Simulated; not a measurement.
# SrHfO3 (model cell, started as cubic perovskite with Hf in the octahedra): a soft mode frozen in, part 2 of 3

Which phase does SrHfO3 (model cell, started as cubic perovskite with Hf in the octahedra) fall into along its unstable mode, and how much energy does it gain?

DFT LDA, scalar-relativistic, plane waves, PAW; PAW set soft_1.

So far, highest frequency on the path or at a solved wavevector (cm⁻¹): step 2 (phonons on a q mesh) 893. Also lowest frequency on the path (cm⁻¹): step 2 -187.

The structure was built from a prototype and need not be the compound's stable phase.

### Step 4. The mode frozen in, largest atomic shift 0.45 Å

The atoms are moved along the unstable eigenvector, the largest shift by 0.45 Å, with the cell fixed.

input.yaml reads:

```yaml
crystal:
  lattice:
    - [4.0685590772, 4.0685590772, 0.0]
    - [4.0685590772, 0.0, 4.0685590772]
    - [4.0685590772, 0.0, -4.0685590772]
  atoms:
    - { symbol: Sr, position: [0.0, 0.0, 0.0] }
    - { symbol: Sr, position: [0.0, 0.5, 0.5] }
    - { symbol: Hf, position: [0.5, 0.25, 0.75] }
    - { symbol: Hf, position: [0.5, 0.75, 0.25] }
    - { symbol: O, position: [0.5, -0.0553021342, -0.0553021342] }
    - { symbol: O, position: [0.5, 0.5553021342, 0.5553021342] }
    - { symbol: O, position: [0.0, 0.5, 0.0] }
    - { symbol: O, position: [0.0, 0.0, 0.5] }
    - { symbol: O, position: [0.5, 0.0553021342, 0.4446978658] }
    - { symbol: O, position: [0.5, 0.4446978658, 0.0553021342] }
kpoints:
  mp_grid: { grid: [6, 6, 6] }
hamiltonian:
  xc: lda
  pseudopotentials: { kind: paw, paw: { folder: soft_1 }, xc_functional: pbe }
scf:
  occupations: { method: gaussian, width: 0.02 }
output:
  forces: true
  stress: true
  eigenvalues: true
```

Launch:

```sh
$ dft run input.yaml --threads 8 --pin off --max-ram 16384MiB --backend cpu --events-out ev --progress --plain --runs-dir out
```

Numbers of over 12 decimals in the logs are rounded to 6 here.

The program printed:

```text
[...]
Crystal: 10 atoms, lattice volume = 134.695 Å³
Basis set: ecut = 420 eV, 2685 PW (Γ)
Bands: 65, of which v1, the nominal top of the filled ones, is band 54 counted from 1 (53 counted from 0)
Symmetry: 16 space group operations
[...]
k-points: 30 of 216
[...]
k-point 0: bands = [... 50 lower, 10.0760, 10.1359, 10.1359, 10.1548, 14.2387, 14.2387, 14.5005, 15.1483, ... 4 higher]
  k-point 1: bands = [... 50 lower, 9.9645, 9.9886, 10.0143, 10.0710, 14.5244, 14.5274, 14.7842, 15.5795, ... 4 higher]
  k-point 2: bands = [... 50 lower, 9.6996, 9.8528, 9.8769, 9.9764, 15.1818, 15.2677, 15.4123, 16.3291, ... 4 higher]
  k-point 29: bands = [... 50 lower, 9.4765, 9.9927, 10.0653, 10.0653, 14.9146, 16.1708, 16.1708, 16.6955, ... 4 higher]
[key lines of the parts left out:]
SCF converged after 10 iterations
Free energy (F): -41194.718594 eV
Fermi energy:    12.208069 eV
P = ⅓ Tr σ = -3.7626 GPa (-37.626 kbar)
```

The job ended after 3.1 s (8 threads of Arm Neoverse V2, shared host; peak memory 0.76 GiB; 22 s of CPU time).

Numbers from this step:

| Quantity | Value |
| --- | --- |
| pressure | -3.763 GPa |
| gap on the k-mesh | 4.061 eV |
| energy from the undistorted cell | -37.23 meV/atom |

The energy, extrapolated to zero smearing, is -37.23 meV/atom against the undistorted cell.

The run ends at a pressure of -3.76 GPa, with forces up to 0.043 eV/Å.

### Step 5. Energy along the mode, all amplitudes (two of the runs are shown above)

An imaginary frequency means negative curvature, so the energy should fall and then rise again as anharmonic terms take over.

This step gave:

```
depth at the lowest point sampled  : 37.23 meV/atom
largest atomic shift at that point : 0.45 Å
```

The energy from the parent by largest atomic shift:

```csv
largest atomic shift (Å),energy from the parent (meV/atom)
0.000,0
0.040,-0.654
0.080,-2.58
0.140,-7.57
0.220,-17.0
0.320,-29.6
0.450,-37.2
0.600,-13.0
```

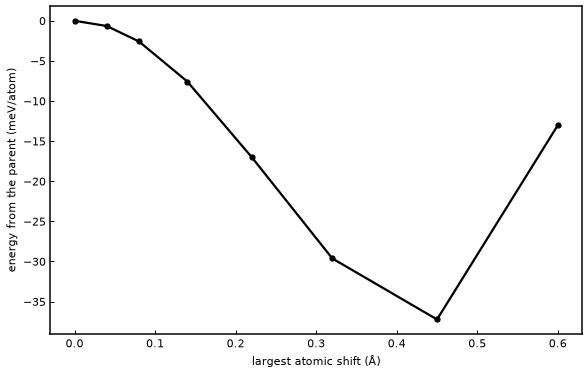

Energy from the parent against largest atomic shift.

Displacement at unit largest shift by atom:

```
atom  x (Å)  y (Å)  z (Å)  size
 Sr1   0.00   0.00   0.00  0.00
 Sr2   0.00   0.00   0.00  0.00
 Hf3   0.00   0.00   0.00  0.00
 Hf4   0.00   0.00   0.00  0.00
  O5  -1.00   0.00   0.00  1.00
  O6   1.00   0.00   0.00  1.00
  O7   0.00   0.00   0.00  0.00
  O8   0.00   0.00   0.00  0.00
  O9   0.00   0.00   1.00  1.00
 O10   0.00   0.00  -1.00  1.00
```

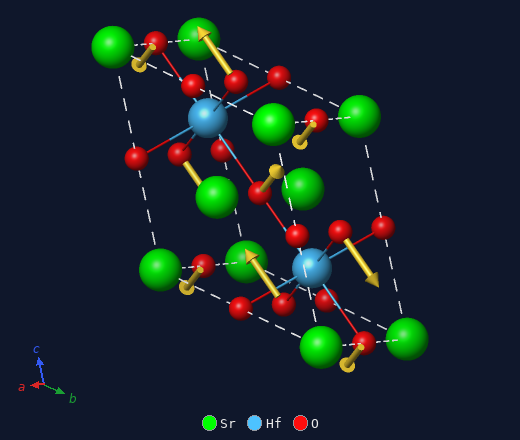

Displacement at unit largest shift as arrows, the longest 1 Å. Some periodic images of atoms are drawn too.

The lowest of the steps tried is at 0.45 Å, 37.2 meV/atom below the parent; the bottom of the well need not coincide with a step.

### Step 6. Relaxation from the frozen mode

Starting from the lowest point found, all atoms and the cell are let go, so that strain and other modes of the same symmetry can join in.

input.yaml: that of step 4 with these lines changed.

```diff
@@ -22,3 +22,3 @@
 scf:
-  occupations: { method: gaussian, width: 0.02 }
+  occupations: { method: fixed }
 output:
@@ -27 +27,6 @@
   eigenvalues: true
+relax:
+  adjacent_minimum: "off"
+  f_tol: 0.002
+  max_steps: 120
+  cell: { stress_tol: 0.03 }
```

The program printed:

```text
[...]
Crystal: 10 atoms, lattice volume = 134.695 Å³
Basis set: ecut = 420 eV, 2685 PW (Γ)
Bands: 65, of which v1, the nominal top of the filled ones, is band 54 counted from 1 (53 counted from 0)
Symmetry: 16 space group operations
[...]
k-points: 30 of 216
[...]
SCF iter   1: F=—  HF=-41197.398901 eV  |F-HF|=—  |Δ(HF+E_count)|=         —  Δρ=9.19e-2  dr2=9.32e0  ethr=3.10e-3  ⟨swp⟩=5.1  Hψ=6703  notcnv=0  defer=214
[...]
SCF iter  10: F=-41194.718594 eV  HF=-41194.718594 eV  |F-HF|=5.91e-8  |Δ(HF+E_count)|=   2.82e-7  Δρ=8.72e-6  dr2=9.45e-8  ethr=9.26e-11  ⟨swp⟩=16.2  Hψ=13687  notcnv=0
SCF 1 converged in 10 iterations: F = -41194.718594 eV  dr2 = 9.45e-8
[...]
relax step   1: F+E_penalty+E_count = -41194.71859372 eV  Δ(F+E_penalty+E_count) = +0.000e0 eV  max|allowed force component| = 4.261e-2 eV/Å  Δτ_max = 0.0000 Å  P = -3.763 GPa  Ω = 134.695 Å³  (10 SCF iters, dr2 threshold 1.00e-7 eV, accepted)
Crystal: 10 atoms, lattice volume = 129.951 Å³
Basis set: ecut = 420 eV, 2573 PW (Γ)
[...]
iter 1 solved again at ethr=2.28e-5 eV; its pass at ethr=3.10e-3 eV (dr2=2.47e-2 eV) is discarded
[...]
SCF iter   7: F=-41194.805070 eV  HF=-41194.805070 eV  |F-HF|=1.96e-7  |Δ(HF+E_count)|=   1.23e-7  Δρ=1.82e-5  dr2=3.40e-7  ethr=7.51e-10  ⟨swp⟩=6.6  Hψ=8970  notcnv=0
SCF 2 converged in 7 iterations: F = -41194.805070 eV  dr2 = 3.40e-7
relax step   2: F+E_penalty+E_count = -41194.80507022 eV  Δ(F+E_penalty+E_count) = -8.648e-2 eV  max|allowed force component| = 1.444e-2 eV/Å  Δτ_max = 0.0351 Å  P = +2.033 GPa  Ω = 129.951 Å³  energy of the carried Pulay correction = +1.487e-2 eV  (7 SCF iters, dr2 threshold 1.00e-6 eV, accepted)
Crystal: 10 atoms, lattice volume = 131.223 Å³
Basis set: ecut = 420 eV, 2613 PW (Γ)
[...]
SCF iter   6: F=-41194.810499 eV  HF=-41194.810499 eV  |F-HF|=3.48e-9  |Δ(HF+E_count)|=   1.23e-6  Δρ=8.31e-6  dr2=5.63e-8  ethr=9.26e-10  ⟨swp⟩=6.5  Hψ=9071  notcnv=0
SCF 3 converged in 6 iterations: F = -41194.810499 eV  dr2 = 5.63e-8
relax step   3: F+E_penalty+E_count = -41194.81049850 eV  Δ(F+E_penalty+E_count) = -5.428e-3 eV  max|allowed force component| = 5.100e-3 eV/Å  Δτ_max = 0.0006 Å  P = +0.087 GPa  Ω = 131.223 Å³  energy of the carried Pulay correction = +1.083e-2 eV  (6 SCF iters, dr2 threshold 1.00e-6 eV, accepted)
[...]
relax step   4: F+E_penalty+E_count = -41194.81055920 eV  Δ(F+E_penalty+E_count) = -6.070e-5 eV  max|allowed force component| = 2.388e-3 eV/Å  Δτ_max = 0.0006 Å  P = -0.004 GPa  Ω = 131.264 Å³  energy of the carried Pulay correction = +1.070e-2 eV  (4 SCF iters, dr2 threshold 3.94e-7 eV, accepted)
[...]
relax step   5: F+E_penalty+E_count = -41194.81056315 eV  Δ(F+E_penalty+E_count) = -3.950e-6 eV  max|allowed force component| = 6.354e-4 eV/Å  Δτ_max = 0.0002 Å  P = -0.002 GPa  Ω = 131.264 Å³  energy of the carried Pulay correction = +1.070e-2 eV  (5 SCF iters, dr2 threshold 2.88e-9 eV, accepted)
[...]
relax step   6: F+E_penalty+E_count = -41194.80250429 eV  Δ(F+E_penalty+E_count) = +8.059e-3 eV  max|allowed force component| = 1.001e-3 eV/Å  Δτ_max = 0.0000 Å  P = -0.120 GPa  Ω = 131.264 Å³  stress off target by 1.73e-1 GPa  SCF on the basis re-selected at this cell (its energy is not comparable with the rows above)  (7 SCF iters)
[...]
relax step   7: F+E_penalty+E_count = -41194.80287126 eV  Δ(F+E_penalty+E_count) = -3.670e-4 eV  max|allowed force component| = 4.071e-4 eV/Å  Δτ_max = 0.0010 Å  P = -0.001 GPa  Ω = 131.165 Å³  energy of the carried Pulay correction = +3.022e-4 eV  (4 SCF iters, dr2 threshold 7.50e-8 eV, accepted)
[...]
SCF iter   1: F=—  HF=-41194.802396 eV  |F-HF|=—  |Δ(HF+E_count)|=         —  Δρ=1.16e-5  dr2=6.14e-8  ethr=8.02e-7  ⟨swp⟩=3.9  Hψ=12363  notcnv=0  defer=268
eigensolver tolerance schedule: the retry pair's looser diagonalisation over-reported the residual by 14101.49 of it (diagonalisation noise at an unbounded share of the residual, at the tolerance the schedule requests for it); recorded, not acted on — ethr = c·dr2/N_el stays at c = 1.0e-1
[...]
SCF iter   2: F=—  HF=-41194.802401 eV  |F-HF|=—  |Δ(HF+E_count)|=   4.39e-6  Δρ=6.51e-6  dr2=2.86e-8  ethr=5.69e-11  ⟨swp⟩=4.0  Hψ=5500  notcnv=0  defer=258
[...]
SCF iter   6: F=-41194.802401 eV  HF=-41194.802401 eV  |F-HF|=0.00e0  |Δ(HF+E_count)|=  1.46e-11  Δρ=1.51e-7  dr2=1.76e-11  ethr=1.00e-12  ⟨swp⟩=16.9  Hψ=12624  notcnv=0
SCF 8 converged in 6 iterations: F = -41194.802401 eV  dr2 = 1.76e-11
relax step   8: F+E_penalty+E_count = -41194.80240073 eV  Δ(F+E_penalty+E_count) = +4.705e-4 eV  max|allowed force component| = 3.796e-4 eV/Å  Δτ_max = 0.0000 Å  P = -0.004 GPa  Ω = 131.165 Å³  stress off target by 5.59e-3 GPa  SCF on the basis re-selected at this cell (its energy is not comparable with the rows above)  (6 SCF iters)
[...]
SCF converged after 6 iterations
Free energy (F): -41194.802401 eV
[...]
Internal energy: -41194.802401 eV  (E = F + TS)
E sigma→0 (E₀):  -41194.802401 eV
Fermi energy:    10.584512 eV
[...]
--- Forces (eV/Å), atoms counted from 1 ---
  atom   1  Sr     0.00000000     0.00000000     0.00000000
  atom   2  Sr     0.00000000     0.00000000     0.00000000
  atom   3  Hf     0.00000000     0.00000000     0.00000000
  atom   4  Hf     0.00000000     0.00000000    -0.00000000
  atom   5  O     -0.00037959     0.00000000     0.00000000
  atom   6  O      0.00037959     0.00000000     0.00000000
  atom   7  O      0.00000000     0.00000000    -0.00000000
  atom   8  O      0.00000000     0.00000000     0.00000000
  atom   9  O      0.00000000    -0.00000000     0.00037959
  atom  10  O      0.00000000    -0.00000000    -0.00037959
  max |Σ_I F_I| component: 1.08e-19 eV/Å
--- Stress (GPa, compression-positive) ---
       -0.005595       0.000000       0.000000
        0.000000      -0.000094       0.000000
        0.000000       0.000000      -0.005595
  P = ⅓ Tr σ = -0.0038 GPa (-0.038 kbar)
--- Band table (eV; the first three rows and the last of 30) ---
  k-point 0: bands = [... 50 lower, 10.3943, 10.5084, 10.5845, 10.5845, 14.6417, 14.6417, 15.0916, 15.7056, ... 7 higher]
  k-point 1: bands = [... 50 lower, 10.3298, 10.3303, 10.4259, 10.4414, 14.9241, 14.9246, 15.3819, 16.0761, ... 7 higher]
  k-point 2: bands = [... 50 lower, 10.0408, 10.1886, 10.3004, 10.3910, 15.5733, 15.6823, 16.0061, 16.7270, ... 7 higher]
  k-point 29: bands = [... 50 lower, 9.7981, 10.3250, 10.5361, 10.5361, 15.4691, 16.5474, 16.5474, 17.0173, ... 7 higher]
--- Relaxed structure (6 steps of the walk, 6 accepted, 2 SCFs on fresh bases) ---
  F+E_penalty+E_count = -41194.80240073 eV   max|allowed force component| = 3.796e-4 eV/Å   (the final SCF, on the basis selected at the relaxed cell)
  cell:  # Å, volume = 131.1655 Å³
    - [3.997748, 4.103541, 0.0]
    - [3.997748, 0, 3.997748]
    - [3.997748, 0, -3.997748]
  atoms:
    - { symbol: Sr, position: [0, 0, 1.6888365482099885e-19] }
    - { symbol: Sr, position: [0, 0.500000, 0.500000] }
    - { symbol: Hf, position: [0.500000, 0.250000, 0.750000] }
    - { symbol: Hf, position: [0.500000, 0.750000, 0.250000] }
    - { symbol: O, position: [0.500000, -0.059715, -0.059715] }
    - { symbol: O, position: [0.500000, 0.559715, 0.559715] }
    - { symbol: O, position: [0, 0.500000, 0.0] }
    - { symbol: O, position: [0, 0.0, 0.500000] }
    - { symbol: O, position: [0.500000, 0.059715, 0.440285] }
    - { symbol: O, position: [0.500000, 0.440285, 0.059715] }
```

Run time: 21 s. Hardware: 8 threads; peak memory 0.79 GiB; 2.6 min of CPU time.

Step by step:

| step | energy less that of the first step (eV) | largest force component (eV/Å) | pressure (GPa) | volume (Å³) |
| --- | --- | --- | --- | --- |
| 1 | 0.0000 | 0.0426 | -3.76 | 134.70 |
| 2 | -0.0865 | 0.0144 | 2.03 | 129.95 |
| 3 | -0.0919 | 0.0051 | 0.09 | 131.22 |
| 4 | -0.0920 | 0.0024 | 0.00 | 131.26 |
| 5 | -0.0920 | 0.0006 | 0.00 | 131.26 |
| 6* | -0.0839 | 0.0010 | -0.12 | 131.26 |
| 7 | -0.0843 | 0.0004 | 0.00 | 131.17 |
| 8* | -0.0838 | 0.0004 | 0.00 | 131.17 |

Relaxation steps marked * repeat the geometry before them on a plane-wave basis chosen anew for their cell, so energy and pressure can jump there.

The run keeps the 16 symmetry operations that it works with, so distortions that break them were not tested.

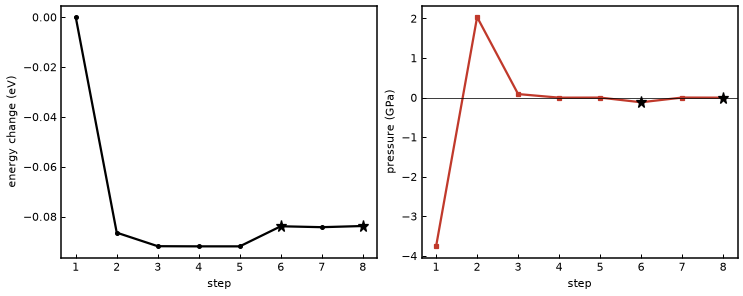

Energy and pressure along the relaxation. Stars mark steps on a basis chosen anew.

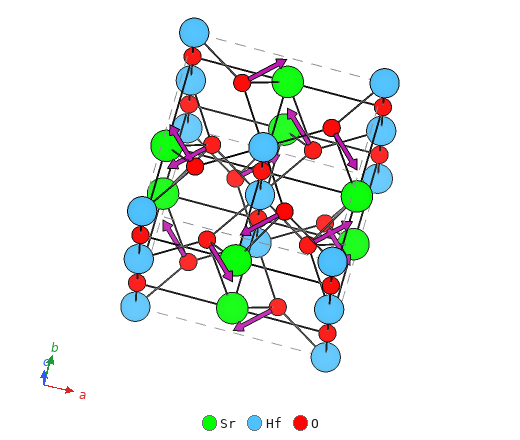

Displacements in the relaxation, exaggerated, measured against the changing cell; the longest in the cell stands for 0.04 Å. Some periodic images of atoms are drawn too.

```
conventional cell, symmetrised  before  after  change
                         a (Å)   5.754  5.654  -1.7 %
                         b (Å)   5.754  5.654  -1.7 %
                         c (Å)   8.137  8.207  +0.9 %
              volume (Å³/atom)   13.47  13.12  -2.6 %
```

The atoms that moved most (Å, as changes of fractional coordinates times the final cell):

| atom | dx | dy | dz | length |
| --- | --- | --- | --- | --- |
| O9 | 0.000 | 0.000 | 0.035 | 0.035 |
| O10 | 0.000 | 0.000 | -0.035 | 0.035 |
| O5 | -0.035 | 0.000 | 0.000 | 0.035 |
| O6 | 0.035 | 0.000 | 0.000 | 0.035 |

Numbers from this step:

```yaml
pressure: -0.003761 GPa
gap_on_the_k_mesh: 4.057 eV
volume_per_atom: 13.12 Å³
```

The distorted start has space group I4/mcm; the relaxation ends in I4/mcm.

### Step 7. The new phase in its own primitive cell

The relaxed structure is symmetrised, reduced to its primitive cell and relaxed tightly, as its phonons need.

input.yaml, the sections that differ from step 6:

```yaml
crystal:
  lattice:
    - [-2.8268345258, 2.8268345258, 4.1035414716]
    - [2.8268345258, -2.8268345258, 4.1035414716]
    - [2.8268345258, 2.8268345258, -4.1035414716]
  atoms:
    - { symbol: Sr, position: [0.75, 0.25, 0.5] }
    - { symbol: Sr, position: [0.25, 0.75, 0.5] }
    - { symbol: Hf, position: [0.0, 0.0, 0.0] }
    - { symbol: Hf, position: [0.5, 0.5, 0.0] }
    - { symbol: O, position: [0.8097151075, 0.3097151075, 0.119430215] }
    - { symbol: O, position: [0.1902848925, 0.6902848925, 0.880569785] }
    - { symbol: O, position: [0.75, 0.75, 0.0] }
    - { symbol: O, position: [0.25, 0.25, 0.0] }
    - { symbol: O, position: [0.3097151075, 0.1902848925, 0.5] }
    - { symbol: O, position: [0.6902848925, 0.8097151075, 0.5] }
relax:
  adjacent_minimum: "off"
  f_tol: 0.001
  max_steps: 60
  cell: { stress_tol: 0.01 }
# kpoints, hamiltonian, scf, output: as in step 6
```

The program printed:

```text
[...]
Crystal: 10 atoms, lattice volume = 131.165 Å³
Basis set: ecut = 420 eV, 2589 PW (Γ)
Bands: 65, of which v1, the nominal top of the filled ones, is band 54 counted from 1 (53 counted from 0)
Symmetry: 16 space group operations
[...]
k-points: 30 of 216
[...]
- { symbol: Hf, position: [0.0, 0.0, 0.0] }
    - { symbol: Hf, position: [0.5, 0.5, 0.0] }
    - { symbol: O, position: [0.8097151075, 0.309715, 0.119430] }
    - { symbol: O, position: [0.190285, 0.6902848925, 0.880569785] }
    - { symbol: O, position: [0.75, 0.75, 0.0] }
    - { symbol: O, position: [0.25, 0.25, 0.0] }
    - { symbol: O, position: [0.3097151075, 0.1902848925, 0.5] }
    - { symbol: O, position: [0.6902848925, 0.8097151075, 0.5] }
[key lines of the parts left out:]
SCF converged after 8 iterations
Free energy (F): -41194.802401 eV
Fermi energy:    10.584510 eV
P = ⅓ Tr σ = -0.0038 GPa (-0.038 kbar)
```

Elapsed: 6.2 s, on 8 threads; peak memory 0.76 GiB; 46 s of CPU time.

Little changed from the start: no atom moved by 0.005 Å and no cell edge by 0.1 %.

This step gave:

```yaml
pressure: -0.003766 GPa
direct_gap_on_mesh: 4.057 eV
```

The largest force component left is 0.27 meV/Å and the pressure is -0.004 GPa, within the tolerances set. The cell now holds 13.12 Å³/atom.

(Continued in part 3 of 3.)

[Logs are printed without paths, hosts, clocks, repeated set-up lines and the standing remarks that a program may print on its own settings, such as how far it seeks lower states.]

[Hosts, paths, dates, database ids (printed as entryN), source tags and the programs' standing remarks are cut or masked in the printed files.]
